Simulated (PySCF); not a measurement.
Run report: C$_{7}$H$_{5}$Cl, NMR shielding calculation

System: C$_{7}$H$_{5}$Cl.
Method: GIAO PBE0/pcSseg-1 NMR shielding, non-relativistic, gas phase (PySCF 2.14.0).

The geometry comes from this level: GFN2-xTB. Figures and captions count atoms from 1; the log counts them from 0 in places.

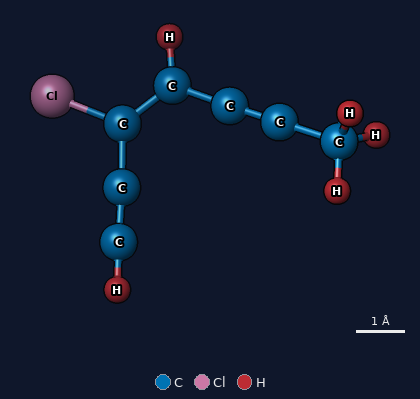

The input geometry (ball-and-stick view, seen at a tilt). Bond lengths as drawn: C–C 1.20 to 1.44 Å, C–Cl 1.74 Å and C–H 1.05 to 1.09 Å.

**Input**
```
{"job": {"kind": "nmr", "xc": "PBE0", "basis": "pcSseg-1"}, "charge": 0, "multiplicity": 1}
C      0.426204    -2.807601     0.745737
C      0.991089    -1.770663     0.969215
C      1.696312    -0.591597     1.264487
Cl     3.132999    -0.818599     2.225725
C      1.328623     0.634743     0.859891
C      0.180545     0.860363     0.085045
C     -0.798465     1.083290    -0.580486
C     -1.971798     1.349318    -1.377192
H     -0.087598    -3.697522     0.535312
H      1.921082     1.498852     1.125901
H     -2.497799     0.419375    -1.590574
H     -1.683949     1.818489    -2.318051
H     -2.641634     2.022040    -0.841329
```

The first line tells a small driver script what to run in PySCF; the rest is the geometry in Å.

Hardware: 1 CPU thread, shared host.

Launch command:
```bash
OMP_NUM_THREADS=1 python <driver script> task.json out
```

**What the program printed**
```
coarse grid: 12328 points
cycle   1  E = -729.1638617065  dE =  1.289e+00  |g| = 4.556e-01  |ddm| = 4.094e+00
cycle   2  E = -729.1366408416  dE =  2.722e-02  |g| = 5.648e-01  |ddm| = 1.272e+00
cycle   3  E = -729.2084659126  dE = -7.183e-02  |g| = 1.757e-01  |ddm| = 7.799e-01
cycle   4  E = -729.2156568196  dE = -7.191e-03  |g| = 6.991e-02  |ddm| = 2.127e-01
cycle   5  E = -729.2166910156  dE = -1.034e-03  |g| = 2.429e-02  |ddm| = 6.265e-02
cycle   6  E = -729.2168265745  dE = -1.356e-04  |g| = 7.799e-03  |ddm| = 2.838e-02
cycle   7  E = -729.2168424185  dE = -1.584e-05  |g| = 2.106e-03  |ddm| = 9.257e-03
cycle   8  E = -729.2168432668  dE = -8.483e-07  |g| = 9.634e-04  |ddm| = 2.326e-03
final grid: 117064 points
cycle   9  E = -729.2666338812  dE = -3.182e-05  |g| = 6.259e-03  |ddm| = 8.057e-02
cycle  10  E = -729.2666326771  dE =  1.204e-06  |g| = 6.488e-03  |ddm| = 1.482e-02
cycle  11  E = -729.2666425554  dE = -9.878e-06  |g| = 1.985e-03  |ddm| = 8.106e-03
cycle  12  E = -729.2666434364  dE = -8.810e-07  |g| = 5.641e-04  |ddm| = 2.140e-03
cycle  13  E = -729.2666435096  dE = -7.320e-08  |g| = 1.625e-04  |ddm| = 5.302e-04
cycle  14  E = -729.2666435152  dE = -5.633e-09  |g| = 6.763e-05  |ddm| = 1.580e-04
cycle  15  E = -729.2666435163  dE = -1.071e-09  |g| = 1.744e-05  |ddm| = 6.952e-05
cycle  16  E = -729.2666435164  dE = -6.639e-11  |g| = 5.628e-06  |ddm| = 2.072e-05
```

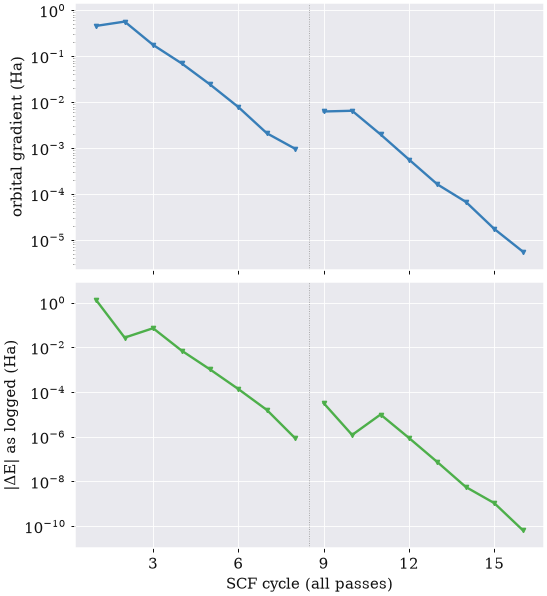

Convergence of the self-consistent field: orbital gradient and size of the energy change against the SCF cycle. The dotted line marks the change from a coarse to the final integration grid. The first 8 cycles use a coarse grid, the final grid takes over at cycle 9, and the field converges after 16 cycles in all.

```
converged SCF energy = -729.2666435164

GIAO shielding tensors (ppm)
atom      isotropic    diamagn.    paramagn.     s11        s22        s33       span
  0 C       89.286     261.000    -171.715     36.516     47.865    183.476    146.960
  1 C      102.925     248.379    -145.454      1.881      5.783    301.110    299.229
  2 C       51.180     249.686    -198.506    -49.796     83.460    119.877    169.672
  3 Cl     657.385    1143.427    -486.043    460.946    532.385    978.823    517.877
  4 C       59.740     257.550    -197.810    -47.522     81.799    144.943    192.465
  5 C      104.757     250.326    -145.569     13.662     23.715    276.895    263.233
  6 C       76.570     266.717    -190.147     13.786     21.499    194.425    180.639
  7 C      180.538     254.865     -74.327    172.957    174.452    194.204     21.247
  8 H       28.358      34.665      -6.306     24.656     25.245     35.173     10.517
  9 H       25.506      29.329      -3.823     21.657     25.126     29.736      8.079
 10 H       29.435      31.366      -1.931     24.251     28.224     35.829     11.579
 11 H       29.413      28.321       1.092     24.437     27.552     36.250     11.812
 12 H       29.411      28.057       1.355     24.437     27.547     36.249     11.812
```

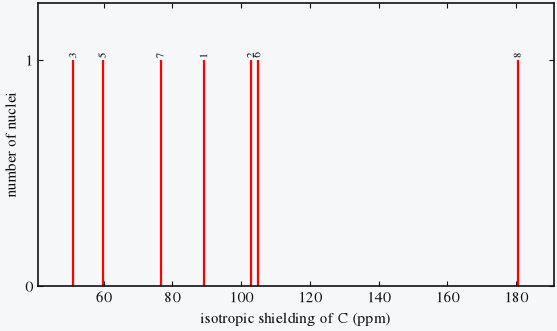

Isotropic shieldings of the carbon nuclei in this fixed geometry, labelled by atom number; shielding grows to the right, so chemical shift grows to the left. The least shielded is C3 (51.2 ppm), the most shielded C8 (180.5 ppm).

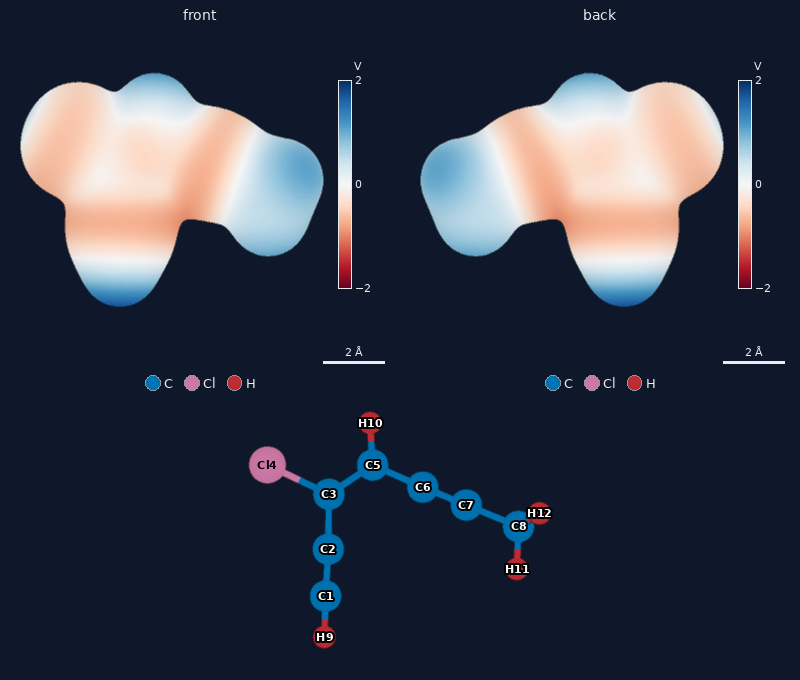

The molecular electrostatic potential painted on the density surface at 0.002 e/bohr³, seen face on and from behind; red is negative and blue positive. The bare structure is drawn below in the same view. Its dipole moment is 2.69 D.

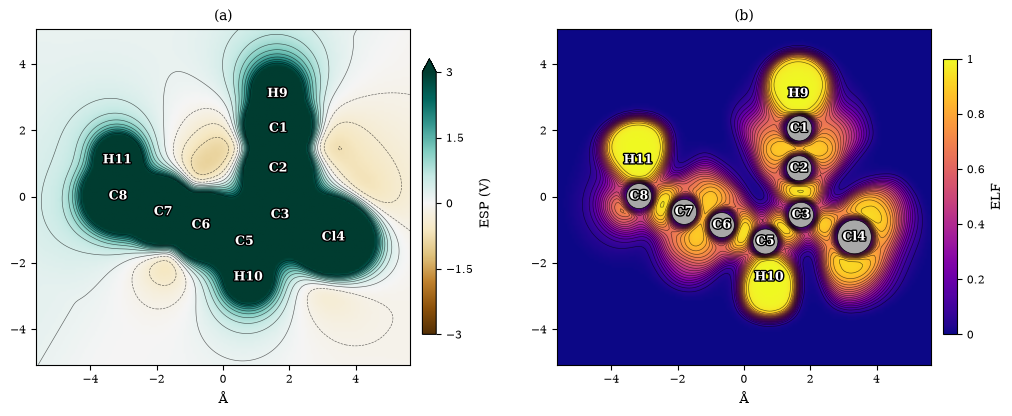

(a) molecular electrostatic potential; (b) ELF on the plane of atoms C7, C8 and H11. Grey discs, where drawn, cover atomic cores. C–C (1.20 Å): the ELF peaks at about 0.85 between the atoms (a multiple bond by its length, whose ELF region spreads away from the axis). C–H (1.05 Å): the ELF climbs to about 1 towards the hydrogen, as it does in any bond to H; a covalent bond by its length. C–C (1.34 Å): the ELF peaks at about 0.95 between the atoms (a double or triple bond).

**Summary**

- outcome: converged
- total energy: −729.266644 hartree
- HOMO: −6.64 eV
- LUMO: −1.71 eV
- dipole moment: 2.69 D
- isotropic shielding, C: 51.2 to 180.5 ppm
- isotropic shielding, Cl: 657.4 ppm
- isotropic shielding, H: 25.5 to 29.4 ppm
- wall time: 24 s
- peak memory: 0.79 GiB

Hardware: one thread of Arm Neoverse V2. The machine was shared with other jobs.
